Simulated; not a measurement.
Geometry relaxation, with input and output: Hf

- system: Hf (P6₃/mmc, 2 atoms in the cell)
- method: DFT, PBE, PAW with the program's default frozen-core files, scalar-relativistic, no spin polarisation

The structure was built on a prototype by a generator; it need not be a known phase. It belongs to a series of runs on one base structure; here: bulk cell relaxed. Figures and captions count atoms from 1; the log counts them from 0 in places.

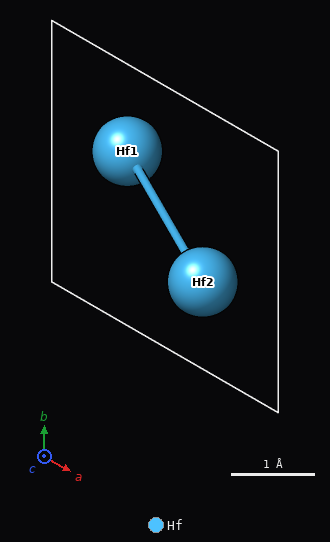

Figure 1. The input geometry (ball-and-stick view of the cell of the calculation, along the c axis; atoms are numbered from 1 in the order of the input). Near neighbours in the crystal (not all of them lie inside the picture): Hf has 12 Hf at 3.16 to 3.18 Å.

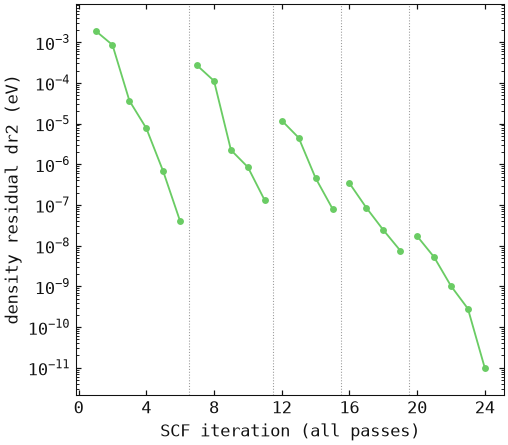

Figure 2. Convergence of the self-consistent field: density residual dr2 against the SCF iteration. The dotted lines part the SCF passes of the relaxation: geometry steps, rejected trials and re-solves on a re-selected basis. The 5 passes take 4 to 6 iterations each, 24 in all.

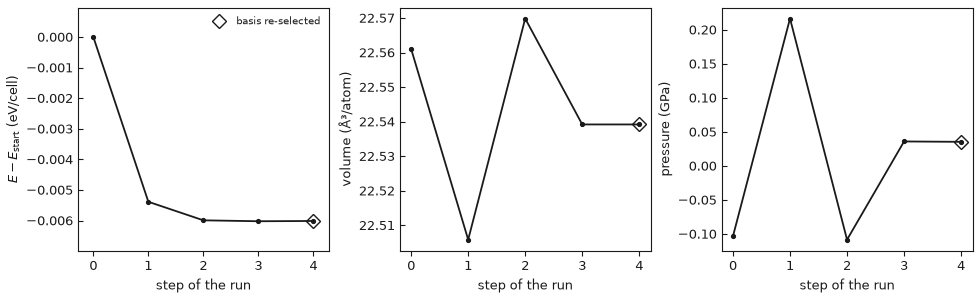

Figure 3. Progress of the relaxation, step by step (the first geometry is step 0 here and step 1 in the log).

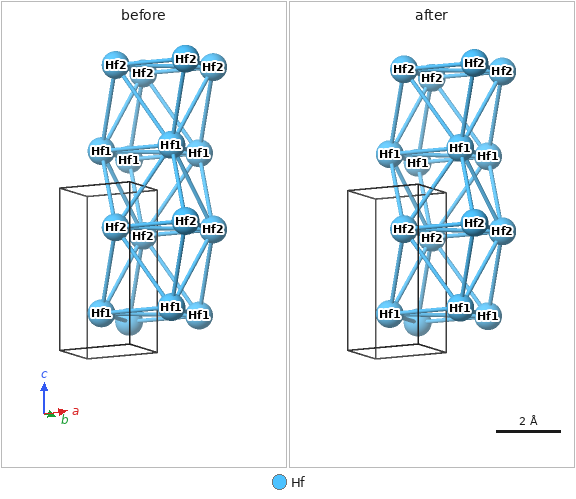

Figure 4. Before (left) and after (right) the relaxation, at one scale (ball-and-stick view of the cell of the calculation, repeated 2 × 2 × 2, seen at an oblique angle). The energy falls by 6.0 meV per cell of the calculation in 3 geometry steps. All forces vanish by symmetry, so only the cell relaxes. Pressure: −0.10 GPa at the start and 0.04 GPa at the end. No atom moves by more than 0.005 Å relative to the cell. Cell: a = b 3.180 → 3.203 Å (+0.7 %), c 5.152 → 5.073 Å (−1.5 %). Volume −0.1 %. Distances before and after: Hf1–Hf2 3.163 → 3.139 Å, Hf1–Hf1 3.180 → 3.203 Å. The space group stays P6_3/mmc (No. 194). A last SCF at the same geometry on a re-selected plane-wave basis shifts the energy by +0.0 meV per cell of the calculation. (Atoms are counted from 1 in the order of the input.)

The input that produced these results follows, with the program's output.

Input file:
```yaml
crystal:
  lattice:
    - [3.1801497063, 0.0, 0.0]
    - [-1.5900748532, 2.7540904335, 0.0]
    - [0.0, 0.0, 5.1518425242]
  atoms:
    - { symbol: Hf, position: [0.3333333333, 0.6666666667, 0.25] }
    - { symbol: Hf, position: [0.6666666667, 0.3333333333, 0.75] }
kpoints:
  mp_grid: { grid: [16, 16, 9] }
scf:
  occupations: { method: fermi_dirac, width: 0.1 }
hamiltonian:
  xc: pbe
  pseudopotentials: { kind: paw }
output:
  forces: true
  stress: true
relax:
  f_tol: 0.005
  max_steps: 40
  cell: {}
```

Run as:
```bash
dft run input.yaml --threads 1 --pin off --max-ram 3584MiB --backend cpu --events-out ev --progress --plain --runs-dir out
```

The program's output:
```
Engine: dft, aarch64-unknown-linux-gnu
Pseudopotentials: kind: paw
Pseudopotential: Hf, paw, valence charge 26, recommended cutoff 420 eV (normal), Hf.paw
Functional definition: PBE
  parameter kappa = 0.804
  parameter beta = 0.06672455060314922
  exchange = pbe_x(kappa = kappa, mu = beta*pi^2/3)
  correlation = pbe_c(beta = beta)
Crystal: 2 atoms, lattice volume = 45.122 Å³
Basis set: ecut = 420 eV, 881 PW (Γ), exchange–correlation on 48×48×72 points (8 copies of the dense FFT grid, shifted against one another)
Bands: 32, of which v1, the nominal top of the filled ones, is band 26 counted from 1 (25 counted from 0)
Symmetry: 24 space group operations
Space group: P63/mmc (ITA 194), of the structure as read, at distance tolerance 3.6e-5 Å
k-points: 150 of 2304
Non-local potential: Hf, projectors of the file, l = 0: 3, l = 1: 2, l = 2: 2, l = 3: 3
PAW form: soft (Blöchl's): semilocal exchange-correlation on the pseudo side does not see the compensation charge
PAW one-centre angular grid: Hf, 590 points (default); XC on 64 Gauss nodes
Initial density: superposition of atomic densities (neutral atoms: chi_scale 0, normalization atom), corrected by the library's trained network
Initial wavefunctions: pseudopotential atomic-orbital guess
Functional: x = pbe(κ = 0.804, μ = 0.2195149727645171), c = pbe(β = 0.06672455060314922)
SCF iter   1: F=—  HF=-31442.744266 eV  |F-HF|=—  |Δ(HF+E_count)|=         —  Δρ=2.89e-3  dr2=1.91e-3  ethr=1.77e-3  ⟨swp⟩=4.2  Hψ=15727  notcnv=0
preconditioner: auto → Kerker (q_TF=auto, 2.794 Å⁻¹)  [metal: Δε(μ)=0.044 eV  Ē_g=17.561 eV  σ=0.100 eV  W_gap=0.11  n_scr=22 (ndim 8)  ℏωp=38.3 eV  f_vac=0.000  D(μ)=1.66/eV (n_scr^D=10)]
SCF iter   2: F=—  HF=-31442.744616 eV  |F-HF|=—  |Δ(HF+E_count)|=   3.50e-4  Δρ=1.83e-3  dr2=8.58e-4  ethr=3.67e-6  ⟨swp⟩=2.1  Hψ=7256  notcnv=0
SCF iter   3: F=—  HF=-31442.744815 eV  |F-HF|=—  |Δ(HF+E_count)|=   1.99e-4  Δρ=3.04e-4  dr2=3.65e-5  ethr=1.65e-6  ⟨swp⟩=3.0  Hψ=8785  notcnv=0
SCF iter   4: F=—  HF=-31442.744822 eV  |F-HF|=—  |Δ(HF+E_count)|=   6.88e-6  Δρ=1.75e-4  dr2=7.67e-6  ethr=7.01e-8  ⟨swp⟩=2.0  Hψ=8709  notcnv=0
SCF iter   5: F=—  HF=-31442.744820 eV  |F-HF|=—  |Δ(HF+E_count)|=   1.67e-6  Δρ=5.22e-5  dr2=6.66e-7  ethr=1.47e-8  ⟨swp⟩=2.0  Hψ=7522  notcnv=0
SCF iter   6: F=-31442.744821 eV  HF=-31442.744821 eV  |F-HF|=6.11e-9  |Δ(HF+E_count)|=   4.27e-7  Δρ=1.25e-5  dr2=3.95e-8  ethr=1.92e-10  ⟨swp⟩=5.4  Hψ=20903  notcnv=0
SCF 1 converged in 6 iterations: F = -31442.744821 eV  dr2 = 3.95e-8
  greatest PAW one-centre occupation: 0.998 electrons in one spin orbital (limit 2), on the Hf atom at site 1 (counted from 0), in its partial waves of l = 0
relax step   1: F+E_penalty+E_count = -31442.74482083 eV  Δ(F+E_penalty+E_count) = +0.000e0 eV  max|allowed force component| = 1.850e-16 eV/Å  Δτ_max = 0.0000 Å  P = -0.103 GPa  Ω = 45.122 Å³  (6 SCF iters, dr2 threshold 1.00e-7 eV, accepted)
Crystal: 2 atoms, lattice volume = 45.012 Å³
Initial density: handed on by an earlier stage of this run
Initial wavefunctions: those handed on with the density
iter 1 solved again at ethr=4.56e-7 eV; its pass at ethr=3.10e-3 eV (dr2=2.37e-4 eV) is discarded
SCF iter   1: F=—  HF=-31442.750227 eV  |F-HF|=—  |Δ(HF+E_count)|=         —  Δρ=1.17e-3  dr2=2.69e-4  ethr=4.56e-7  ⟨swp⟩=3.0  Hψ=29906  notcnv=0
preconditioner: auto → Kerker (q_TF=auto, 2.795 Å⁻¹)  [metal: Δε(μ)=0.018 eV  Ē_g=17.573 eV  σ=0.100 eV  W_gap=0.04  n_scr=22 (ndim 8)  ℏωp=38.3 eV  f_vac=0.000  D(μ)=1.62/eV (n_scr^D=10)]
SCF iter   2: F=—  HF=-31442.750200 eV  |F-HF|=—  |Δ(HF+E_count)|=   2.70e-5  Δρ=6.87e-4  dr2=1.12e-4  ethr=4.56e-7  ⟨swp⟩=1.0  Hψ=4800  notcnv=0
SCF iter   3: F=—  HF=-31442.750209 eV  |F-HF|=—  |Δ(HF+E_count)|=   9.17e-6  Δρ=7.66e-5  dr2=2.24e-6  ethr=2.15e-7  ⟨swp⟩=2.9  Hψ=8500  notcnv=0
SCF iter   4: F=—  HF=-31442.750208 eV  |F-HF|=—  |Δ(HF+E_count)|=   1.53e-6  Δρ=5.85e-5  dr2=8.50e-7  ethr=4.32e-9  ⟨swp⟩=2.0  Hψ=8798  notcnv=0
SCF iter   5: F=-31442.750208 eV  HF=-31442.750208 eV  |F-HF|=3.11e-8  |Δ(HF+E_count)|=   2.56e-7  Δρ=1.95e-5  dr2=1.29e-7  ethr=3.85e-10  ⟨swp⟩=4.0  Hψ=22450  notcnv=0
SCF 2 converged in 5 iterations: F = -31442.750208 eV  dr2 = 1.29e-7
relax step   2: F+E_penalty+E_count = -31442.75020756 eV  Δ(F+E_penalty+E_count) = -5.387e-3 eV  max|allowed force component| = 2.776e-17 eV/Å  Δτ_max = 0.0000 Å  P = +0.216 GPa  Ω = 45.012 Å³  energy of the carried Pulay correction = +3.198e-5 eV  (5 SCF iters, dr2 threshold 2.00e-7 eV, accepted)
Crystal: 2 atoms, lattice volume = 45.140 Å³
iter 1 solved again at ethr=1.02e-8 eV; its pass at ethr=3.10e-3 eV (dr2=5.30e-6 eV) is discarded
SCF iter   1: F=—  HF=-31442.750785 eV  |F-HF|=—  |Δ(HF+E_count)|=         —  Δρ=2.79e-4  dr2=1.19e-5  ethr=1.02e-8  ⟨swp⟩=4.2  Hψ=28933  notcnv=0
eigensolver tolerance schedule calibrated: the retry pair's looser diagonalisation under-reported the residual by θ = 0.55 (0.10/decade); ethr = c·dr2/N_el runs at the constant in force after the calibration composes with the one it found (an armed cap, an earlier calibration), c = 9.8e-2
preconditioner: auto → Kerker (q_TF=auto, 2.793 Å⁻¹)  [metal: Δε(μ)=0.022 eV  Ē_g=17.574 eV  σ=0.100 eV  W_gap=0.06  n_scr=22 (ndim 8)  ℏωp=38.3 eV  f_vac=0.000  D(μ)=1.63/eV (n_scr^D=10)]
SCF iter   2: F=—  HF=-31442.750814 eV  |F-HF|=—  |Δ(HF+E_count)|=   2.86e-5  Δρ=1.59e-4  dr2=4.50e-6  ethr=1.02e-8  ⟨swp⟩=2.0  Hψ=8656  notcnv=0
SCF iter   3: F=—  HF=-31442.750814 eV  |F-HF|=—  |Δ(HF+E_count)|=   3.54e-7  Δρ=3.64e-5  dr2=4.59e-7  ethr=8.46e-9  ⟨swp⟩=2.0  Hψ=7491  notcnv=0
SCF iter   4: F=-31442.750814 eV  HF=-31442.750814 eV  |F-HF|=4.10e-8  |Δ(HF+E_count)|=   5.02e-7  Δρ=1.60e-5  dr2=8.09e-8  ethr=3.76e-10  ⟨swp⟩=5.0  Hψ=19351  notcnv=0
SCF 3 converged in 4 iterations: F = -31442.750814 eV  dr2 = 8.09e-8
relax step   3: F+E_penalty+E_count = -31442.75081374 eV  Δ(F+E_penalty+E_count) = -6.062e-4 eV  max|allowed force component| = 1.665e-16 eV/Å  Δτ_max = 0.0000 Å  P = -0.108 GPa  Ω = 45.140 Å³  energy of the carried Pulay correction = -4.015e-6 eV  (4 SCF iters, dr2 threshold 2.00e-7 eV, accepted)
Crystal: 2 atoms, lattice volume = 45.078 Å³
iter 1 solved again at ethr=6.09e-10 eV; its pass at ethr=3.10e-3 eV (dr2=3.17e-7 eV) is discarded
SCF iter   1: F=—  HF=-31442.750815 eV  |F-HF|=—  |Δ(HF+E_count)|=         —  Δρ=4.28e-5  dr2=3.43e-7  ethr=6.09e-10  ⟨swp⟩=3.0  Hψ=26039  notcnv=0
preconditioner: auto → Kerker (q_TF=auto, 2.794 Å⁻¹)  [metal: Δε(μ)=0.003 eV  Ē_g=17.571 eV  σ=0.100 eV  W_gap=0.01  n_scr=22 (ndim 8)  ℏωp=38.3 eV  f_vac=0.000  D(μ)=1.63/eV (n_scr^D=10)]
SCF iter   2: F=—  HF=-31442.750844 eV  |F-HF|=—  |Δ(HF+E_count)|=   2.92e-5  Δρ=1.92e-5  dr2=8.53e-8  ethr=6.09e-10  ⟨swp⟩=2.0  Hψ=8682  notcnv=0
SCF iter   3: F=—  HF=-31442.750844 eV  |F-HF|=—  |Δ(HF+E_count)|=   1.86e-9  Δρ=9.21e-6  dr2=2.43e-8  ethr=6.78e-11  ⟨swp⟩=4.9  Hψ=18646  notcnv=0
SCF iter   4: F=-31442.750844 eV  HF=-31442.750844 eV  |F-HF|=5.30e-9  |Δ(HF+E_count)|=   5.92e-9  Δρ=4.55e-6  dr2=7.59e-9  ethr=4.68e-11  ⟨swp⟩=4.8  Hψ=17596  notcnv=0
SCF 4 converged in 4 iterations: F = -31442.750844 eV  dr2 = 7.59e-9
relax step   4: F+E_penalty+E_count = -31442.75084439 eV  Δ(F+E_penalty+E_count) = -3.065e-5 eV  max|allowed force component| = 9.252e-17 eV/Å  Δτ_max = 0.0000 Å  P = +0.036 GPa  Ω = 45.078 Å³  energy of the carried Pulay correction = +1.307e-5 eV  (4 SCF iters, dr2 threshold 3.53e-8 eV, accepted)
Initial wavefunctions: pseudopotential atomic-orbital guess (no wavefunctions were taken with the density)
iter 1 solved again at ethr=4.43e-9 eV; its pass at ethr=3.10e-3 eV (dr2=2.30e-6 eV) is discarded
SCF iter   1: F=—  HF=-31442.750806 eV  |F-HF|=—  |Δ(HF+E_count)|=         —  Δρ=1.48e-5  dr2=1.71e-8  ethr=4.43e-9  ⟨swp⟩=4.0  Hψ=32470  notcnv=0
preconditioner: auto → Kerker (q_TF=auto, 2.794 Å⁻¹)  [metal: Δε(μ)=0.003 eV  Ē_g=17.572 eV  σ=0.100 eV  W_gap=0.01  n_scr=22 (ndim 8)  ℏωp=38.3 eV  f_vac=0.000  D(μ)=1.63/eV (n_scr^D=10)]
SCF iter   2: F=—  HF=-31442.750836 eV  |F-HF|=—  |Δ(HF+E_count)|=   2.94e-5  Δρ=8.03e-6  dr2=5.25e-9  ethr=3.29e-11  ⟨swp⟩=2.2  Hψ=8815  notcnv=0
SCF iter   3: F=—  HF=-31442.750836 eV  |F-HF|=—  |Δ(HF+E_count)|=   2.51e-8  Δρ=2.02e-6  dr2=1.02e-9  ethr=1.01e-11  ⟨swp⟩=2.2  Hψ=8501  notcnv=0
SCF iter   4: F=—  HF=-31442.750836 eV  |F-HF|=—  |Δ(HF+E_count)|=  1.82e-10  Δρ=8.95e-7  dr2=2.82e-10  ethr=1.96e-12  ⟨swp⟩=2.0  Hψ=8716  notcnv=0
SCF iter   5: F=-31442.750836 eV  HF=-31442.750836 eV  |F-HF|=1.09e-11  |Δ(HF+E_count)|=  1.82e-11  Δρ=1.94e-7  dr2=9.76e-12  ethr=1.00e-12  ⟨swp⟩=5.7  Hψ=26755  notcnv=0
SCF 5 converged in 5 iterations: F = -31442.750836 eV  dr2 = 9.76e-12
relax step   5: F+E_penalty+E_count = -31442.75083586 eV  Δ(F+E_penalty+E_count) = +8.521e-6 eV  max|allowed force component| = 1.203e-16 eV/Å  Δτ_max = 0.0000 Å  P = +0.035 GPa  Ω = 45.078 Å³  stress off target by 4.37e-2 GPa  SCF on the basis re-selected at this cell (its energy is not comparable with the rows above)  (5 SCF iters)
basis re-selected at this cell: Δ(F+E_penalty+E_count) = +8.521e-6 eV, ΔP = -0.001 GPa vs the last step (what re-selecting the basis moved, of the pressure what is left beyond the Pulay correction that the steps carried, after the strain that the cell walked since its last selection, with what the two solves' SCF thresholds leave and, on support functions, any second-order correction that the steps lacked; it is no measure of the basis error at this ecutwfc). This SCF's stress stands 4.37e-2 GPa from its target on what of the cell is left free (relax.cell.stress_tol is 5.00e-2 GPa) and its largest allowed force component is 1.20e-16 eV/Å (relax.f_tol is 5.00e-3 eV/Å): within both
SCF converged after 5 iterations
Free energy (F): -31442.750836 eV
Harris-Foulkes:  -31442.750836 eV  (|F-HF|=1.09e-11)
Internal energy: -31442.694582 eV  (E = F + TS)
E sigma→0 (E₀):  -31442.722709 eV
Entropy (-TS):   -0.056254 eV (-28.127 meV/atom)
Fermi energy:    19.728811 eV
--- Per-component energies (eV) ---
  E_band       = 63.395350
  E_kinetic    = 847.961929
  E_local      = -10182.304100  (includes V_loc(G=0)·N_el)
  E_nonlocal   = -2488.749718
  E_hartree    = 4787.361152
  E_xc         = -600.129388
  E_vxc        = -532.254982  (∫ρ·V_xc dr)
  E_paw        = -13855.522753  (= ΣΔE_a)
  E_vpaw       = 2844.019779  (= ΣTr[D̂ρ^β])
  E_aug_tail   = -0.000002  (compensation charges beyond the density's cutoff)
  E_ewald      = -9951.311700
  E_smearing   = -0.056254  (= −TS)
  E_closure    = 0.000000  (closes the sum)
  Σ components = -31442.750836   (vs F -31442.750836, Δ=0.00e0)
--- Forces (eV/Å), atoms counted from 1 ---
  atom   1  Hf     0.00000000     0.00000000     0.00000000
  atom   2  Hf     0.00000000    -0.00000000    -0.00000000
  max |Σ_I F_I| component: 5.55e-17 eV/Å
--- Stress (GPa, compression-positive) ---
        0.043727      -0.000000       0.000000
       -0.000000       0.043727       0.000000
        0.000000       0.000000       0.018391
  P = ⅓ Tr σ = 0.0353 GPa (0.353 kbar)
--- Relaxed structure (4 steps of the walk, 4 accepted, 1 SCFs on fresh bases) ---
  F+E_penalty+E_count = -31442.75083586 eV   max|allowed force component| = 1.203e-16 eV/Å   (the final SCF, on the basis selected at the relaxed cell)
  cell:  # Å, volume = 45.0784 Å³
    - [3.2032284304489966, 2.907692335346215e-11, 0.0]
    - [-1.6016142152496797, 2.7740771948788474, 0.0]
    - [0.0, 0.0, 5.072961753593117]
  atoms:
    - { symbol: Hf, position: [0.3333333333333333, 0.6666666666666666, 0.25000000000000006] }
    - { symbol: Hf, position: [0.6666666666666666, 0.3333333333333333, 0.7500000000000001] }
```

Trajectory as extended XYZ (Å, eV, eV/Å), 5 frames, from step=1 to step=5:
```
2
Lattice="3.1801 0.0000 0.0000 -1.5901 2.7541 0.0000 0.0000 0.0000 5.1518" Properties=species:S:1:pos:R:3:forces:R:3 step=1 energy=-31442.74482 pressure_GPa=-0.10
Hf    0.0000    1.8361    1.2880    0.0000   0.0000   0.0000
Hf    1.5901    0.9180    3.8639    0.0000   0.0000   0.0000
2
Lattice="3.2095 0.0000 0.0000 -1.6048 2.7795 0.0000 0.0000 0.0000 5.0456" Properties=species:S:1:pos:R:3:forces:R:3 step=2 energy=-31442.75021 pressure_GPa=0.22
Hf    0.0000    1.8530    1.2614    0.0000   0.0000   0.0000
Hf    1.6048    0.9265    3.7842    0.0000   0.0000   0.0000
2
Lattice="3.2048 0.0000 0.0000 -1.6024 2.7754 0.0000 0.0000 0.0000 5.0749" Properties=species:S:1:pos:R:3:forces:R:3 step=3 energy=-31442.75081 pressure_GPa=-0.11
Hf    0.0000    1.8503    1.2687    0.0000   0.0000   0.0000
Hf    1.6024    0.9251    3.8062    0.0000   0.0000   0.0000
2
Lattice="3.2032 0.0000 0.0000 -1.6016 2.7741 0.0000 0.0000 0.0000 5.0730" Properties=species:S:1:pos:R:3:forces:R:3 step=4 energy=-31442.75084 pressure_GPa=0.04
Hf    0.0000    1.8494    1.2682    0.0000   0.0000   0.0000
Hf    1.6016    0.9247    3.8047    0.0000   0.0000   0.0000
2
Lattice="3.2032 0.0000 0.0000 -1.6016 2.7741 0.0000 0.0000 0.0000 5.0730" Properties=species:S:1:pos:R:3:forces:R:3 step=5 energy=-31442.75084 pressure_GPa=0.04
Hf    0.0000    1.8494    1.2682    0.0000   0.0000   0.0000
Hf    1.6016    0.9247    3.8047    0.0000   0.0000   0.0000
```

Key numbers:

- outcome: converged
- space group (tolerance 0.01 Å): P6₃/mmc (194)
- electrons treated: 52
- free energy: −31442.7508 eV
- Fermi energy: 19.729 eV
- pressure: 0.04 GPa
- final volume: 45.08 Å³
- largest force (length of the vector) at the end: under 0.001 eV/Å
- final cell: a = 3.203 Å, b = 3.203 Å, c = 5.073 Å, α = 90.00°, β = 90.00°, γ = 120.00°
- hardware: 1 thread of Arm Neoverse V2, 24 GiB of memory available, shared host
- wall time: 33 s
- peak memory: 0.44 GiB

Notes:

Spin–orbit coupling is left out, which matters for Hf.
